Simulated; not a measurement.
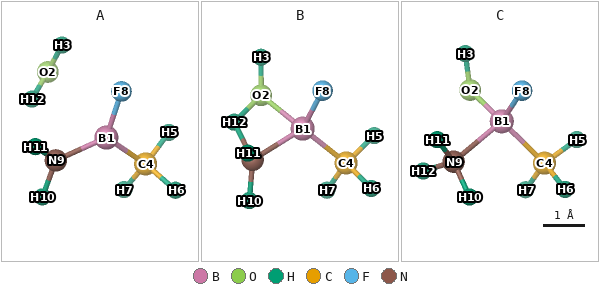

3 geometries from a converged minimum-energy path of CH7BFNO, shuffled. A ball-and-stick model, seen at a tilt.

Level of theory: RKS PBE0/def2-SVP. Set-up: 7 movable images; climbing image; force threshold 0.05 eV/Å; iteration limit 60; starting path through a guess of the saddle point.

> Which frame is the top of the path?

B. In order along the path, whose images run from 0 to 8: C (image 1, +0.3 kcal/mol), B (image 4, +22.7 kcal/mol), A (image 6, +12.7 kcal/mol). Breaking: B1–O2 (1.42 → 1.62 at the top → 2.89 Å), N9–H12 (1.02 → 1.36 at the top → 2.35 Å). Forming: O2–H12 (2.69 → 1.17 at the top → 0.97 Å).

Time and hardware: of two timed runs behind this, the shorter took 2.2 min of wall time and the longer 6.3 min, on 2 threads of Arm Neoverse V2. The hosts were shared with other jobs. The program was a development build.
